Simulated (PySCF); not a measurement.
**Spin–spin coupling calculation of Si$_{2}$NH$_{7}$O**

System: Si$_{2}$NH$_{7}$O, SMILES N[SiH2][SiH2]O.
Method: B3LYP/cc-pVTZ indirect spin-spin coupling, non-relativistic, gas phase (PySCF 2.14.0).

The geometry comes from this level: PBE0-D3(BJ)/def2-SVP. Figures and captions count atoms from 1; the log counts them from 0 in places.

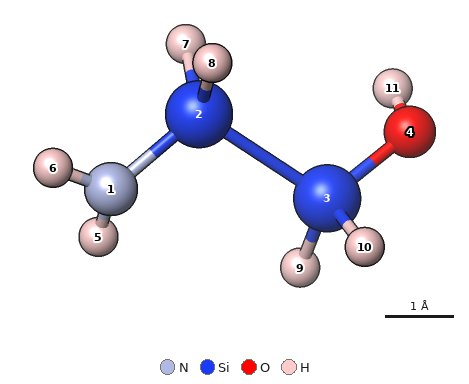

Figure 1. The structure as given in the input (ball-and-stick view, seen at a tilt; atoms are numbered from 1 in the order of the input). Bond lengths as drawn: H–N 1.01 Å, H–O 0.96 Å, H–Si 1.49 to 1.51 Å, N–Si 1.74 Å, O–Si 1.67 Å and Si–Si 2.35 Å.

Results in brief

```tsv
quantity	value
outcome	converged
total energy	−713.354516 hartree
HOMO	−6.99 eV
LUMO	−0.65 eV
dipole moment	2.30 D
hardware	1 CPU thread, shared host
wall time	47 s
peak memory	0.88 GiB
```

Input
```
{"job": {"kind": "j", "xc": "B3LYP", "basis": "cc-pVTZ"}, "charge": 0, "multiplicity": 1}
N     -1.908267    -0.193266    -0.871941
Si    -0.788487    -0.191898     0.454277
Si     1.379587    -0.067441    -0.441960
O      2.510997     0.260243     0.748645
H     -1.820975     0.507352    -1.599434
H     -2.882481    -0.426748    -0.714820
H     -0.933854     0.930159     1.455301
H     -0.993271    -1.454295     1.230321
H      1.382190     0.981969    -1.519515
H      1.797019    -1.355378    -1.064510
H      2.292780     0.982172     1.345162
```

The first line tells a small driver script what to run in PySCF; the rest is the geometry in Å.

Launched with:
```bash
OMP_NUM_THREADS=1 python <driver script> task.json out
```

The program's output
```
coarse grid: 9736 points
cycle   1  E = -713.2072023426  dE =  1.359e-01  |g| = 8.998e-01  |ddm| = 6.071e+00
cycle   2  E = -712.8566601839  dE =  3.505e-01  |g| = 1.606e+00  |ddm| = 2.820e+00
cycle   3  E = -713.3502465509  dE = -4.936e-01  |g| = 1.195e-01  |ddm| = 1.887e+00
cycle   4  E = -713.3519063047  dE = -1.660e-03  |g| = 8.428e-02  |ddm| = 2.470e-01
cycle   5  E = -713.3532923429  dE = -1.386e-03  |g| = 1.131e-02  |ddm| = 1.171e-01
cycle   6  E = -713.3533210666  dE = -2.872e-05  |g| = 2.315e-03  |ddm| = 2.079e-02
cycle   7  E = -713.3533222763  dE = -1.210e-06  |g| = 5.167e-04  |ddm| = 4.640e-03
final grid: 83656 points
cycle   8  E = -713.3545122864  dE = -2.957e-05  |g| = 4.380e-03  |ddm| = 4.944e-02
cycle   9  E = -713.3545069727  dE =  5.314e-06  |g| = 6.713e-03  |ddm| = 1.536e-02
cycle  10  E = -713.3545161056  dE = -9.133e-06  |g| = 3.548e-04  |ddm| = 9.014e-03
cycle  11  E = -713.3545161339  dE = -2.828e-08  |g| = 1.654e-04  |ddm| = 9.414e-04
cycle  12  E = -713.3545161397  dE = -5.756e-09  |g| = 5.950e-05  |ddm| = 3.028e-04
cycle  13  E = -713.3545161403  dE = -5.890e-10  |g| = 1.530e-05  |ddm| = 8.369e-05
```

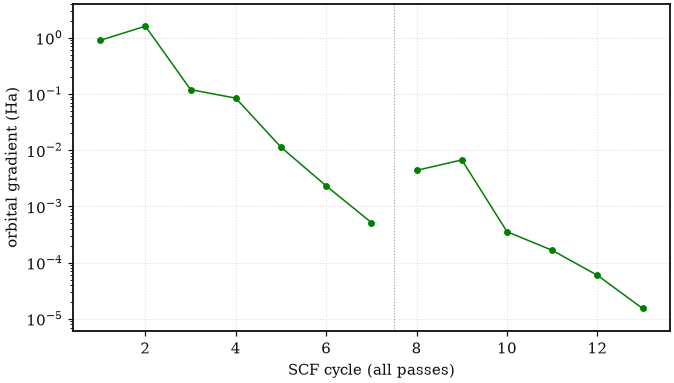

Figure 2. Convergence of the self-consistent field: orbital gradient against the SCF cycle. The dotted line marks the change from a coarse to the final integration grid. The first 7 cycles use a coarse grid, the final grid takes over at cycle 8, and the field converges after 13 cycles in all.

```
converged SCF energy = -713.3545161403

Indirect spin-spin couplings (Hz)
  i      j    bonds     total        FC       PSO       DSO        SD
  0 N    1 Si   1      3.492     5.654    -2.502     0.028     0.312
  0 N    2 Si   2      7.817     7.915    -0.083    -0.002    -0.013
  0 N    3 O    3     -0.065     0.013    -0.073    -0.017     0.013
  0 N    4 H    1    -66.443   -62.495    -3.273    -0.281    -0.394
  0 N    5 H    1    -65.795   -61.901    -3.239    -0.272    -0.382
  0 N    6 H    2     -0.723    -0.827    -0.064     0.159     0.009
  0 N    7 H    2     -5.932    -6.016    -0.038     0.107     0.015
  0 N    8 H    3      0.853     0.876    -0.025    -0.013     0.015
  0 N    9 H    3     -0.031    -0.061    -0.001     0.032    -0.000
  0 N   10 H    4      0.251     0.174    -0.034     0.099     0.012
  1 Si   2 Si   1     86.125    83.878    -0.504     0.043     2.708
  1 Si   3 O    2     -0.937    -0.677    -0.394    -0.012     0.146
  1 Si   4 H    2     -1.546    -2.271     0.427     0.365    -0.067
  1 Si   5 H    2      1.472     0.796     0.344     0.385    -0.054
  1 Si   6 H    1   -137.452  -137.873     0.591    -0.261     0.091
  1 Si   7 H    1   -158.203  -158.525     0.505    -0.257     0.074
  1 Si   8 H    2    -17.100   -17.211     0.088     0.096    -0.072
  1 Si   9 H    2    -12.193   -12.329     0.078     0.120    -0.062
  1 Si  10 H    3      0.227     0.126     0.048    -0.014     0.067
  2 Si   3 O    1    -27.995   -22.903    -5.895     0.032     0.771
  2 Si   4 H    3     -0.275    -0.341     0.033    -0.025     0.057
  2 Si   5 H    3    -11.886   -12.003    -0.177     0.300    -0.007
  2 Si   6 H    2    -16.433   -16.523     0.083     0.086    -0.079
  2 Si   7 H    2     -5.751    -5.877     0.095     0.112    -0.080
  2 Si   8 H    1   -145.872  -146.438     0.789    -0.285     0.062
  2 Si   9 H    1   -174.555  -175.073     0.781    -0.278     0.016
  2 Si  10 H    2      1.988     1.107     0.504     0.491    -0.114
  3 O    4 H    4      0.161     0.031    -0.010     0.140         -
  3 O    6 H    3      0.166     0.171    -0.016     0.011         -
  3 O    7 H    3      0.102     0.028     0.005     0.068         -
  3 O    8 H    2     -2.763    -2.847    -0.126     0.211         -
  3 O    9 H    2    -15.538   -15.502    -0.180     0.144         -
  3 O   10 H    1    -63.169   -49.404   -13.376    -0.389         -
  4 H    5 H    2     -6.723    -7.802     5.897    -4.818         -
  4 H    6 H    3     -2.100    -1.655     0.872    -1.316         -
  4 H    7 H    3     10.612    11.641     1.928    -2.957         -
  4 H    8 H    4      0.313    -0.095    -0.692     1.099         -
  4 H   10 H    5     -0.312     0.012     0.383    -0.707         -
  5 H    6 H    3     -1.849    -1.377     0.889    -1.360         -
  5 H    7 H    3      1.183     1.283     0.452    -0.551         -
  5 H    8 H    4     -0.850    -0.608     1.024    -1.265         -
  5 H    9 H    4      0.160     0.480     0.828    -1.147         -
  5 H   10 H    5     -0.537    -0.125     0.714    -1.126         -
  6 H    7 H    2      8.377     9.240     0.611    -1.475         -
  6 H    8 H    3     -2.365    -2.031     0.264    -0.598         -
  6 H    9 H    3      8.145     9.215     0.704    -1.774         -
  6 H   10 H    4      0.414     0.001    -0.823     1.235         -
  7 H    8 H    3      8.255     9.338     0.701    -1.784         -
  7 H    9 H    3     -0.724    -0.640     0.076    -0.160         -
  7 H   10 H    4     -0.209     0.044     0.298    -0.551         -
  8 H    9 H    2      7.055     8.056     0.637    -1.637         -
  8 H   10 H    3     -1.541    -1.142     1.005    -1.404         -
  9 H   10 H    3      9.436    10.580     2.503    -3.647         -
```

Hardware: one thread of Arm Neoverse N1. The machine was shared with other jobs.
